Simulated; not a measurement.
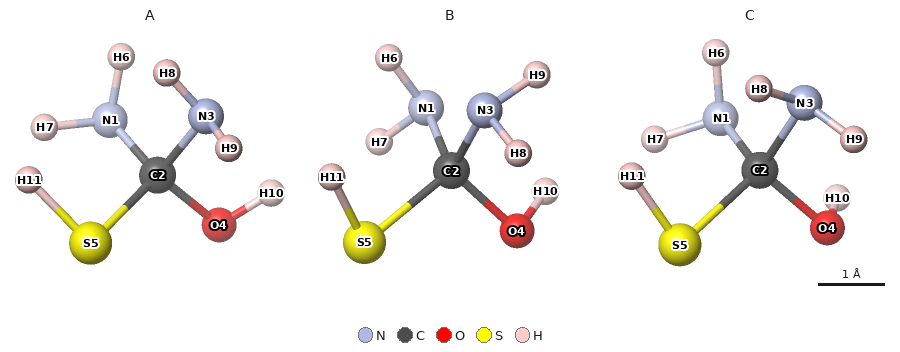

3 geometries from one relaxation of CH$_{6}$N$_{2}$OS, in shuffled order. The picture is a ball-and-stick view, seen from a free direction.

The run was meant to prepare an end point of a later path (inversion) calculation, from a guessed geometry; whether the relaxed structure still is that end point isn't judged here.

All numbers below come from RKS B3LYP-D4/STO-3G. Set-up: no spin polarisation; force threshold 0.015 eV/Å; at most 40 steps.

### Put them in the order of the run, from the start to the converged end.

A, C, B. They are steps 0, 13, 32, at +254.1 kJ/mol, +17.5 kJ/mol relative to the last. Over 29 accepted moves (32 points after the start) the energy falls by 254.1 kJ/mol. Largest force component: 8.8 eV/Å at the start, 0.0071 eV/Å at the end. The line search rejected the trial steps at points 10, 24, 29 of the run, counted from 0. H8 moves most after the best rigid fit: 1.70 Å. Largest moves by element: H 1.70 Å, N 0.64 Å, O 0.45 Å, S 0.42 Å, C 0.23 Å. Some distances before and after: N1–C2 1.355 → 1.523 Å, C2–N3 1.390 → 1.533 Å, N3–H8 0.955 → 1.062 Å, O4–H10 0.951 → 1.028 Å. Bond angles that change, for instance: N3–C2–O4 107.2° → 114.9°, O4–C2–S5 112.6° → 105.0°, N1–C2–S5 112.5° → 117.8°. Among other motions, groups turn about C2–N3 by about 140°, C2–O4 by about 75°, N1–C2 by about 45°. The run took 90 s on 1 thread of Arm Neoverse V1 (shared host), peak memory 0.14 GiB.

Limits of the set-up: STO-3G is a minimal basis, so the numbers are rough.
